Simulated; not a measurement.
# GaN (rock salt): energy and pressure against volume

Aim: for GaN (rock salt), map energy and pressure against volume.

Computed with an electronic-structure code (DFT PBE, scalar-relativistic, plane waves, PAW, unless a step's input says otherwise).

**1. The structure to begin with**

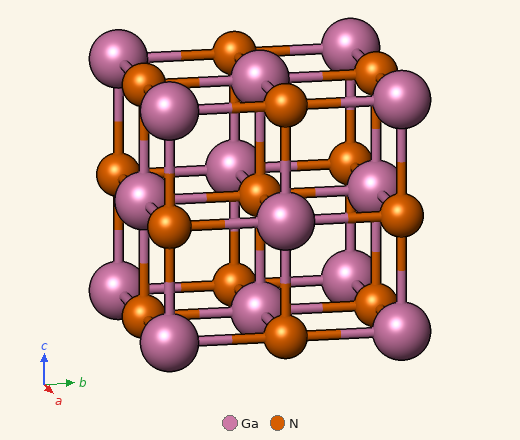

The starting structure, seen slightly off an axis (gallium pink, nitrogen orange). Atoms on the faces are drawn again on the opposite ones. The cell drawn here is the conventional one.

Structure file:

```
Ga N
1.0
     0.00000    2.13777    2.13777
     2.13777    0.00000    2.13777
     2.13777    2.13777    0.00000
Ga N
1 1
Direct
  0.00000 0.00000 0.00000
  0.50000 0.50000 0.50000
```

**2. Volume × 1.04**

Contents of input.yaml:

```yaml
crystal:
  lattice:
    - [0.0, 2.1377663421, 2.1377663421]
    - [2.1377663421, 0.0, 2.1377663421]
    - [2.1377663421, 2.1377663421, 0.0]
  atoms:
    - { symbol: Ga, position: [0.0, 0.0, 0.0] }
    - { symbol: "N", position: [0.5, 0.5, 0.5] }
scf:
  occupations: { method: gaussian, width: 0.03 }
output:
  forces: true
  stress: true
  eigenvalues: true
  write_density: true
  write_potential: true
  elf: true
  volumetric_format: npy
hamiltonian:
  xc: pbe
basis:
  ecutwfc: 520
kpoints:
  mp_grid: { grid: [12, 12, 12] }
```

On the command line:

```
dft run input.yaml --threads 1 --pin off --max-ram 4096MiB --backend cpu --events-out ev --progress --plain --runs-dir out
```

What it wrote:

```text
Warning: RAYON_NUM_THREADS=1 ignored (pool sized by the plan → 1); use --threads N
Engine: dft, x86_64-unknown-linux-gnu
Pseudopotentials: kind: paw
Pseudopotential: Ga, paw, valence charge 13, recommended cutoff 420 eV (normal), Ga.paw
Pseudopotential: N, paw, valence charge 5, recommended cutoff 420 eV (normal), N.paw
Functional definition: PBE
  parameter kappa = 0.804
  parameter beta = 0.06672455060314922
  exchange = pbe_x(kappa = kappa, mu = beta*pi^2/3)
  correlation = pbe_c(beta = beta)
Crystal: 2 atoms, lattice volume = 19.539 Å³
Basis set: ecut = 520 eV, 531 PW (Γ), exchange–correlation on 48×48×48 points (8 copies of the dense FFT grid, shifted against one another)
Bands: 13, of which v1, the nominal top of the filled ones, is band 9 counted from 1 (8 counted from 0)
Symmetry: 48 space group operations
Space group: Fm-3m (ITA 225), of the structure as read, at distance tolerance 2.7e-5 Å
k-points: 72 of 1728
Non-local potential: Ga, projectors of the file, l = 0: 2, l = 1: 2, l = 2: 3, l = 3: 1
Non-local potential: N, projectors of the file, l = 0: 2, l = 1: 2, l = 2: 1
PAW form: soft (Blöchl's): semilocal exchange-correlation on the pseudo side does not see the compensation charge
PAW one-centre angular grid: Ga, 590 points (default); XC on 64 Gauss nodes
PAW one-centre angular grid: N, 110 points (default); XC on 64 Gauss nodes
Initial density: superposition of atomic densities (neutral atoms: chi_scale 0, normalization atom), corrected by the library's trained network
Initial wavefunctions: pseudopotential atomic-orbital guess
Functional: x = pbe(κ = 0.804, μ = 0.2195149727645171), c = pbe(β = 0.06672455060314922)
SCF iter   1: F=—  HF=-4166.969984 eV  |F-HF|=—  |Δ(HF+E_count)|=         —  Δρ=2.89e-3  dr2=5.03e-4  ethr=1.77e-3  ⟨swp⟩=4.3  Hψ=4770  notcnv=0
preconditioner: auto → none  [insulator: Δε(μ)=0.386 eV  Ē_g=19.060 eV  σ=0.030 eV  W_gap=1.00  n_scr=8 (ndim 8)  ℏωp=35.6 eV  f_vac=0.000  D(μ)=0.00/eV (n_scr^D=0)  ε∞_Penn≈4.5]
SCF iter   2: F=—  HF=-4166.970190 eV  |F-HF|=—  |Δ(HF+E_count)|=   2.06e-4  Δρ=1.59e-3  dr2=1.37e-4  ethr=2.80e-6  ⟨swp⟩=2.1  Hψ=1817  notcnv=0
SCF iter   3: F=—  HF=-4166.970275 eV  |F-HF|=—  |Δ(HF+E_count)|=   8.55e-5  Δρ=2.34e-4  dr2=7.61e-6  ethr=7.61e-7  ⟨swp⟩=2.2  Hψ=1464  notcnv=0
SCF iter   4: F=—  HF=-4166.970262 eV  |F-HF|=—  |Δ(HF+E_count)|=   1.29e-5  Δρ=3.01e-5  dr2=1.26e-7  ethr=4.23e-8  ⟨swp⟩=2.0  Hψ=1573  notcnv=0
iter 5 did not close the SCF: its close was put off for the readings that it lacked (scf_convergence_deferred on its scf_iter line)
SCF iter   5: F=-4166.970262 eV  HF=-4166.970262 eV  |F-HF|=1.82e-9  |Δ(HF+E_count)|=   1.46e-8  Δρ=5.89e-6  dr2=2.64e-9  ethr=7.00e-10  ⟨swp⟩=2.0  Hψ=1479  notcnv=0
SCF iter   6: F=-4166.970262 eV  HF=-4166.970262 eV  |F-HF|=3.64e-11  |Δ(HF+E_count)|=   3.03e-9  Δρ=9.67e-7  dr2=1.07e-10  ethr=1.47e-11  ⟨swp⟩=4.1  Hψ=4592  notcnv=0
SCF 1 converged in 6 iterations: F = -4166.970262 eV  dr2 = 1.07e-10
SCF converged after 6 iterations
Free energy (F): -4166.970262 eV
Harris-Foulkes:  -4166.970262 eV  (|F-HF|=3.64e-11)
Internal energy: -4166.970262 eV  (E = F + TS)
E sigma→0 (E₀):  -4166.970262 eV
Fermi energy:    12.774599 eV
--- Per-component energies (eV) ---
  E_band       = 37.464133
  E_kinetic    = 246.512070
  E_local      = -1695.939281  (includes V_loc(G=0)·N_el)
  E_nonlocal   = 477.523013
  E_hartree    = 793.590958
  E_xc         = -128.015609
  E_vxc        = -133.338960  (∫ρ·V_xc dr)
  E_paw        = -2124.263029  (= ΣΔE_a)
  E_vpaw       = -444.474836  (= ΣTr[D̂ρ^β])
  E_aug_tail   = 0.000003  (compensation charges beyond the density's cutoff)
  E_ewald      = -1736.378387
  E_smearing   = -0.000000  (= −TS)
  E_closure    = -0.000000  (closes the sum)
  Σ components = -4166.970262   (vs F -4166.970262, Δ=0.00e0)
--- Forces (eV/Å), atoms counted from 1 ---
  atom   1  Ga    -0.00000000     0.00000000    -0.00000000
  atom   2  N      0.00000000    -0.00000000    -0.00000000
  max |Σ_I F_I| component: 8.86e-30 eV/Å
--- Stress (GPa, compression-positive) ---
       -1.100323       0.000000      -0.000000
        0.000000      -1.100323       0.000000
        0.000000       0.000000      -1.100323
  P = ⅓ Tr σ = -1.1003 GPa (-11.003 kbar)
--- Band table (eV; the first three rows and the last of 72) ---
  k-point 0: bands = ["-4.3815", "-1.4913", "-1.4913", "-1.4913", "-1.4045", "-1.4045", "12.0981", "12.0981", "12.0981", "14.4215", "26.9995", "26.9995", "26.9995"]
  k-point 1: bands = ["-4.2511", "-1.4958", "-1.4844", "-1.4844", "-1.4129", "-1.4129", "11.1781", "12.1112", "12.1112", "15.1993", "25.0678", "26.3955", "26.3955"]
  k-point 2: bands = ["-3.8692", "-1.5076", "-1.4881", "-1.4881", "-1.4133", "-1.4133", "9.5616", "12.1515", "12.1515", "16.3479", "23.1709", "25.0095", "25.0095"]
  k-point 71: bands = ["-2.7407", "-1.4812", "-1.4812", "-1.4679", "-1.2376", "1.2647", "7.4319", "7.4319", "8.0384", "17.4273", "22.1524", "22.6877", "22.6877"]
```

It took 2.1 s on 1 thread of Intel Xeon Platinum 8488C (Sapphire Rapids), shared host; peak memory 0.36 GiB.

Axes a, b and c in the maps are those of this run's conventional cell (a, b, c = 4.276, 4.276, 4.276 Å).

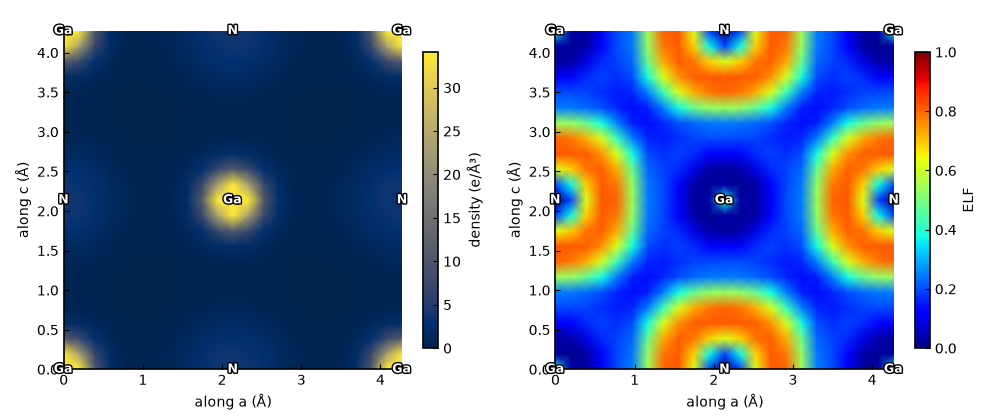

Density (left) and ELF (right) in a lattice plane of the grid's cell (edges 4.28 and 4.28 Å, at 0.000 of the third edge), which holds Ga and N. Only atoms in the plane are labelled; the density scale stops at 34.11 e/Å³. Both are smooth fields of the valence electrons: close to the nuclei they are not physical.

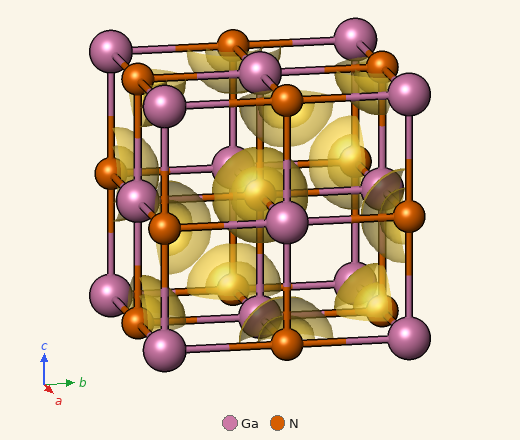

Surface of ELF = 0.76, drawn in one cell.

Outside the cores ELF peaks at 0.82 in the shell around N, 0.6 Å from N.

**3. Volume × 1.0**

Contents of input.yaml:

```yaml
crystal:
  lattice:
    - [0.0, 2.11, 2.11]
    - [2.11, 0.0, 2.11]
    - [2.11, 2.11, 0.0]
  atoms:
    - { symbol: Ga, position: [0.0, 0.0, 0.0] }
    - { symbol: "N", position: [0.5, 0.5, 0.5] }
scf:
  occupations: { method: gaussian, width: 0.03 }
output:
  forces: true
  stress: true
  eigenvalues: true
hamiltonian:
  xc: pbe
basis:
  ecutwfc: 520
kpoints:
  mp_grid: { grid: [12, 12, 12] }
```

On the command line:

```
dft run input.yaml --threads 1 --pin off --max-ram 4096MiB --backend cpu --events-out ev --progress --plain --runs-dir out
```

What it wrote:

```text
Warning: RAYON_NUM_THREADS=1 ignored (pool sized by the plan → 1); use --threads N
[... 9 set-up lines as earlier in the session ...]
Crystal: 2 atoms, lattice volume = 18.788 Å³
Basis set: ecut = 520 eV, 531 PW (Γ), exchange–correlation on 48×48×48 points (8 copies of the dense FFT grid, shifted against one another)
Bands: 13, of which v1, the nominal top of the filled ones, is band 9 counted from 1 (8 counted from 0)
[... 2 set-up lines as earlier in the session ...]
k-points: 72 of 1728
[... 8 set-up lines as earlier in the session ...]
SCF iter   1: F=—  HF=-4166.955223 eV  |F-HF|=—  |Δ(HF+E_count)|=         —  Δρ=2.82e-3  dr2=4.74e-4  ethr=1.77e-3  ⟨swp⟩=4.6  Hψ=4837  notcnv=0
preconditioner: auto → none  [insulator: Δε(μ)=0.622 eV  Ē_g=19.404 eV  σ=0.030 eV  W_gap=1.00  n_scr=8 (ndim 8)  ℏωp=36.3 eV  f_vac=0.000  D(μ)=0.00/eV (n_scr^D=0)  ε∞_Penn≈4.5]
SCF iter   2: F=—  HF=-4166.955438 eV  |F-HF|=—  |Δ(HF+E_count)|=   2.14e-4  Δρ=1.57e-3  dr2=1.40e-4  ethr=2.63e-6  ⟨swp⟩=2.0  Hψ=1807  notcnv=0
SCF iter   3: F=—  HF=-4166.955525 eV  |F-HF|=—  |Δ(HF+E_count)|=   8.75e-5  Δρ=2.65e-4  dr2=8.47e-6  ethr=7.76e-7  ⟨swp⟩=2.4  Hψ=1586  notcnv=0
SCF iter   4: F=—  HF=-4166.955515 eV  |F-HF|=—  |Δ(HF+E_count)|=   1.03e-5  Δρ=2.02e-5  dr2=2.97e-8  ethr=4.71e-8  ⟨swp⟩=2.1  Hψ=1585  notcnv=0
iter 5 did not close the SCF: its close was put off for the readings that it lacked (scf_convergence_deferred on its scf_iter line)
SCF iter   5: F=-4166.955515 eV  HF=-4166.955515 eV  |F-HF|=5.17e-9  |Δ(HF+E_count)|=   1.68e-8  Δρ=7.63e-6  dr2=3.22e-9  ethr=1.65e-10  ⟨swp⟩=2.1  Hψ=1491  notcnv=0
SCF iter   6: F=-4166.955515 eV  HF=-4166.955515 eV  |F-HF|=4.73e-11  |Δ(HF+E_count)|=   5.61e-9  Δρ=9.11e-7  dr2=8.16e-11  ethr=1.79e-11  ⟨swp⟩=1.5  Hψ=2893  notcnv=0
SCF 1 converged in 6 iterations: F = -4166.955515 eV  dr2 = 8.16e-11
SCF converged after 6 iterations
Free energy (F): -4166.955515 eV
Harris-Foulkes:  -4166.955515 eV  (|F-HF|=4.73e-11)
Internal energy: -4166.955515 eV  (E = F + TS)
E sigma→0 (E₀):  -4166.955515 eV
Fermi energy:    13.581476 eV
--- Per-component energies (eV) ---
  E_band       = 48.846524
  E_kinetic    = 248.315810
  E_local      = -1663.096343  (includes V_loc(G=0)·N_el)
  E_nonlocal   = 477.802784
  E_hartree    = 782.287294
  E_xc         = -128.623560
  E_vxc        = -134.162160  (∫ρ·V_xc dr)
  E_paw        = -2124.413402  (= ΣΔE_a)
  E_vpaw       = -444.588171  (= ΣTr[D̂ρ^β])
  E_aug_tail   = -0.000005  (compensation charges beyond the density's cutoff)
  E_ewald      = -1759.228092
  E_smearing   = -0.000000  (= −TS)
  E_closure    = -0.000000  (closes the sum)
  Σ components = -4166.955515   (vs F -4166.955515, Δ=0.00e0)
--- Forces (eV/Å), atoms counted from 1 ---
  atom   1  Ga    -0.00000000     0.00000000     0.00000000
  atom   2  N      0.00000000     0.00000000    -0.00000000
  max |Σ_I F_I| component: 1.38e-29 eV/Å
--- Stress (GPa, compression-positive) ---
        7.706740       0.000000       0.000000
       -0.000000       7.706740       0.000000
        0.000000      -0.000000       7.706740
  P = ⅓ Tr σ = 7.7067 GPa (77.067 kbar)
--- Band table (eV; the first three rows and the last of 72) ---
  k-point 0: bands = ["-4.0807", "-0.7948", "-0.7948", "-0.7948", "-0.6989", "-0.6989", "12.7429", "12.7429", "12.7429", "15.5490", "27.9041", "27.9041", "27.9041"]
  k-point 1: bands = ["-3.9448", "-0.8003", "-0.7873", "-0.7873", "-0.7087", "-0.7087", "11.8637", "12.7584", "12.7584", "16.2767", "25.9765", "27.4123", "27.4123"]
  k-point 2: bands = ["-3.5464", "-0.8150", "-0.7927", "-0.7927", "-0.7090", "-0.7090", "10.2296", "12.8057", "12.8057", "17.4072", "24.0807", "26.0387", "26.0387"]
  k-point 71: bands = ["-2.2067", "-0.7893", "-0.7893", "-0.7758", "-0.5122", "2.0132", "7.8952", "7.8952", "8.6341", "18.4218", "23.1990", "23.6174", "23.6174"]
```

Wall time 1.6 s (1 thread of Intel Xeon Platinum 8488C (Sapphire Rapids), shared host); peak memory 0.36 GiB.

**4. Volume × 0.96**

input.yaml, as its differences from that of step 3:

```diff
@@ -2,5 +2,5 @@
   lattice:
-    - [0.0, 2.11, 2.11]
-    - [2.11, 0.0, 2.11]
-    - [2.11, 2.11, 0.0]
+    - [0.0, 2.0814829907, 2.0814829907]
+    - [2.0814829907, 0.0, 2.0814829907]
+    - [2.0814829907, 2.0814829907, 0.0]
   atoms:
```

On the command line:

```
dft run input.yaml --threads 1 --pin off --max-ram 4096MiB --backend cpu --events-out ev --progress --plain --runs-dir out
```

What it wrote:

```text
Warning: RAYON_NUM_THREADS=1 ignored (pool sized by the plan → 1); use --threads N
[... 9 set-up lines as earlier in the session ...]
Crystal: 2 atoms, lattice volume = 18.036 Å³
Basis set: ecut = 520 eV, 531 PW (Γ), exchange–correlation on 48×48×48 points (8 copies of the dense FFT grid, shifted against one another)
Bands: 13, of which v1, the nominal top of the filled ones, is band 9 counted from 1 (8 counted from 0)
[... 1 set-up line as earlier in the session ...]
Space group: Fm-3m (ITA 225), of the structure as read, at distance tolerance 2.6e-5 Å
k-points: 72 of 1728
[... 8 set-up lines as earlier in the session ...]
SCF iter   1: F=—  HF=-4166.894393 eV  |F-HF|=—  |Δ(HF+E_count)|=         —  Δρ=2.79e-3  dr2=5.66e-4  ethr=1.77e-3  ⟨swp⟩=4.6  Hψ=4901  notcnv=0
preconditioner: auto → none  [insulator: Δε(μ)=0.882 eV  Ē_g=19.774 eV  σ=0.030 eV  W_gap=1.00  n_scr=8 (ndim 8)  ℏωp=37.1 eV  f_vac=0.000  D(μ)=0.00/eV (n_scr^D=0)  ε∞_Penn≈4.5]
SCF iter   2: F=—  HF=-4166.894556 eV  |F-HF|=—  |Δ(HF+E_count)|=   1.63e-4  Δρ=1.57e-3  dr2=1.57e-4  ethr=3.15e-6  ⟨swp⟩=2.1  Hψ=1840  notcnv=0
SCF iter   3: F=—  HF=-4166.894637 eV  |F-HF|=—  |Δ(HF+E_count)|=   8.05e-5  Δρ=2.89e-4  dr2=1.00e-5  ethr=8.72e-7  ⟨swp⟩=2.2  Hψ=1523  notcnv=0
SCF iter   4: F=—  HF=-4166.894621 eV  |F-HF|=—  |Δ(HF+E_count)|=   1.55e-5  Δρ=3.72e-5  dr2=1.25e-7  ethr=5.56e-8  ⟨swp⟩=2.1  Hψ=1588  notcnv=0
iter 5 did not close the SCF: its close was put off for the readings that it lacked (scf_convergence_deferred on its scf_iter line)
SCF iter   5: F=-4166.894621 eV  HF=-4166.894621 eV  |F-HF|=3.00e-9  |Δ(HF+E_count)|=   9.76e-9  Δρ=6.21e-6  dr2=2.73e-9  ethr=6.95e-10  ⟨swp⟩=2.0  Hψ=1526  notcnv=0
SCF iter   6: F=-4166.894621 eV  HF=-4166.894621 eV  |F-HF|=2.00e-10  |Δ(HF+E_count)|=   2.84e-9  Δρ=1.34e-6  dr2=1.16e-10  ethr=1.52e-11  ⟨swp⟩=1.5  Hψ=2936  notcnv=0
SCF 1 converged in 6 iterations: F = -4166.894621 eV  dr2 = 1.16e-10
SCF converged after 6 iterations
Free energy (F): -4166.894621 eV
Harris-Foulkes:  -4166.894621 eV  (|F-HF|=2.00e-10)
Internal energy: -4166.894621 eV  (E = F + TS)
E sigma→0 (E₀):  -4166.894621 eV
Fermi energy:    14.454420 eV
--- Per-component energies (eV) ---
  E_band       = 61.072551
  E_kinetic    = 250.290001
  E_local      = -1628.653553  (includes V_loc(G=0)·N_el)
  E_nonlocal   = 478.118253
  E_hartree    = 770.513452
  E_xc         = -129.288304
  E_vxc        = -135.057592  (∫ρ·V_xc dr)
  E_paw        = -2124.544363  (= ΣΔE_a)
  E_vpaw       = -444.651565  (= ΣTr[D̂ρ^β])
  E_aug_tail   = -0.000006  (compensation charges beyond the density's cutoff)
  E_ewald      = -1783.330102
  E_smearing   = -0.000000  (= −TS)
  E_closure    = -0.000000  (closes the sum)
  Σ components = -4166.894621   (vs F -4166.894621, Δ=0.00e0)
--- Forces (eV/Å), atoms counted from 1 ---
  atom   1  Ga    -0.00000000     0.00000000     0.00000000
  atom   2  N      0.00000000    -0.00000000     0.00000000
  max |Σ_I F_I| component: 9.56e-30 eV/Å
--- Stress (GPa, compression-positive) ---
       18.654912      -0.000000      -0.000000
        0.000000      18.654912       0.000000
       -0.000000       0.000000      18.654912
  P = ⅓ Tr σ = 18.6549 GPa (186.549 kbar)
--- Band table (eV; the first three rows and the last of 72) ---
  k-point 0: bands = ["-3.7573", "-0.0492", "-0.0492", "-0.0492", "0.0571", "0.0571", "13.4376", "13.4376", "13.4376", "16.7697", "28.8779", "28.8779", "28.8779"]
  k-point 1: bands = ["-3.6156", "-0.0559", "-0.0409", "-0.0409", "0.0458", "0.0458", "12.5933", "13.4561", "13.4561", "17.4528", "26.9402", "28.4834", "28.4834"]
  k-point 2: bands = ["-3.1998", "-0.0743", "-0.0486", "-0.0486", "0.0456", "0.0456", "10.9441", "13.5116", "13.5116", "18.5594", "25.0497", "27.1400", "27.1400"]
  k-point 71: bands = ["-1.6417", "-0.0502", "-0.0502", "-0.0361", "0.2665", "2.8267", "8.3982", "8.3982", "9.2775", "19.4970", "24.3297", "24.6121", "24.6121"]
```

It took 1.4 s on 1 thread of Intel Xeon Platinum 8488C (Sapphire Rapids), shared host; peak memory 0.36 GiB.

**5. Volume × 0.92**

Contents of input.yaml:

```yaml
crystal:
  lattice:
    - [0.0, 2.0521624233, 2.0521624233]
    - [2.0521624233, 0.0, 2.0521624233]
    - [2.0521624233, 2.0521624233, 0.0]
  atoms:
    - { symbol: Ga, position: [0.0, 0.0, 0.0] }
    - { symbol: "N", position: [0.5, 0.5, 0.5] }
scf:
  occupations: { method: gaussian, width: 0.03 }
output:
  forces: true
  stress: true
  eigenvalues: true
  write_density: true
  write_potential: true
  elf: true
  volumetric_format: npy
hamiltonian:
  xc: pbe
basis:
  ecutwfc: 520
kpoints:
  mp_grid: { grid: [12, 12, 12] }
```

On the command line:

```
dft run input.yaml --threads 1 --pin off --max-ram 4096MiB --backend cpu --events-out ev --progress --plain --runs-dir out
```

What it wrote:

```text
[... 32 lines left out ...]
SCF 1 converged in 6 iterations: F = -4166.776361 eV  dr2 = 7.57e-11
SCF converged after 6 iterations
Free energy (F): -4166.776361 eV
Harris-Foulkes:  -4166.776361 eV  (|F-HF|=1.75e-10)
Internal energy: -4166.776361 eV  (E = F + TS)
E sigma→0 (E₀):  -4166.776361 eV
Fermi energy:    15.401736 eV
--- Per-component energies (eV) ---
  E_band       = 74.240429
  E_kinetic    = 252.455831
  E_local      = -1592.457890  (includes V_loc(G=0)·N_el)
  E_nonlocal   = 478.476762
  E_hartree    = 758.228382
  E_xc         = -130.015807
  E_vxc        = -136.032664  (∫ρ·V_xc dr)
  E_paw        = -2124.653947  (= ΣΔE_a)
  E_vpaw       = -444.658260  (= ΣTr[D̂ρ^β])
  E_aug_tail   = -0.000004  (compensation charges beyond the density's cutoff)
  E_ewald      = -1808.809688
  E_smearing   = -0.000000  (= −TS)
  E_closure    = 0.000000  (closes the sum)
  Σ components = -4166.776361   (vs F -4166.776361, Δ=0.00e0)
--- Forces (eV/Å), atoms counted from 1 ---
  atom   1  Ga    -0.00000000     0.00000000    -0.00000000
  atom   2  N      0.00000000    -0.00000000     0.00000000
  max |Σ_I F_I| component: 1.22e-29 eV/Å
--- Stress (GPa, compression-positive) ---
       32.262467       0.000000       0.000000
        0.000000      32.262467       0.000000
        0.000000       0.000000      32.262467
  P = ⅓ Tr σ = 32.2625 GPa (322.625 kbar)
--- Band table (eV; the first three rows and the last of 72) ---
  k-point 0: bands = ["-3.4081", "0.7505", "0.7505", "0.7505", "0.8691", "0.8691", "14.1884", "14.1884", "14.1884", "18.0952", "29.9297", "29.9297", "29.9297"]
  k-point 1: bands = ["-3.2603", "0.7424", "0.7597", "0.7597", "0.8559", "0.8559", "13.3738", "14.2105", "14.2105", "18.7383", "27.9666", "29.6175", "29.6175"]
  k-point 2: bands = ["-2.8262", "0.7195", "0.7492", "0.7492", "0.8557", "0.8557", "11.7115", "14.2760", "14.2760", "19.8153", "26.0851", "28.3212", "28.3212"]
  k-point 71: bands = ["-1.0421", "0.7404", "0.7404", "0.7556", "1.1045", "3.7127", "8.9468", "8.9468", "9.9752", "20.6630", "25.5549", "25.6795", "25.6795"]
```

It took 1.7 s on 1 thread of Intel Xeon Platinum 8488C (Sapphire Rapids), shared host; peak memory 0.36 GiB.

Axes a, b and c in the maps are those of this run's conventional cell (a, b, c = 4.104, 4.104, 4.104 Å).

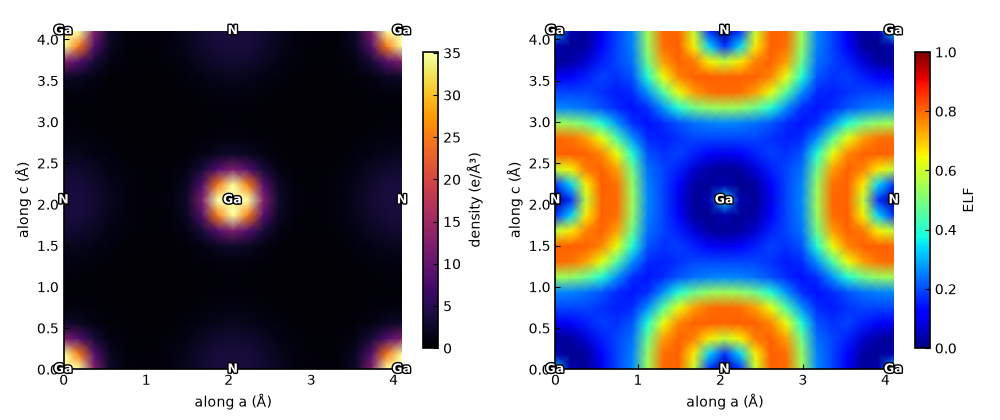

Density (left) and ELF (right) in a lattice plane of the grid's cell (edges 4.10 and 4.10 Å, at 0.000 of the third edge), which holds Ga and N. Only atoms in the plane are labelled; the density scale stops at 35.11 e/Å³. Both are smooth fields of the valence electrons: close to the nuclei they are not physical.

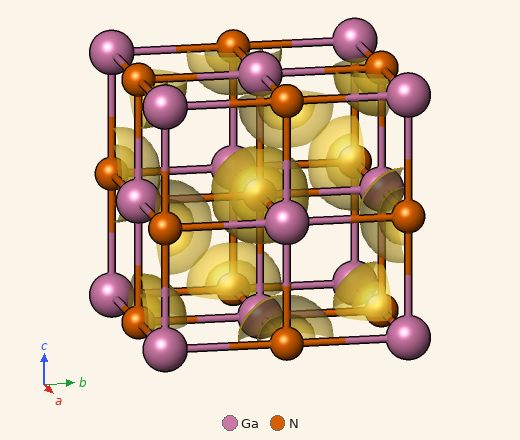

Surface of ELF = 0.75, drawn in one cell.

Outside the cores ELF peaks at 0.81 in the shell around N, 0.6 Å from N.

[end of part 1 of 2]
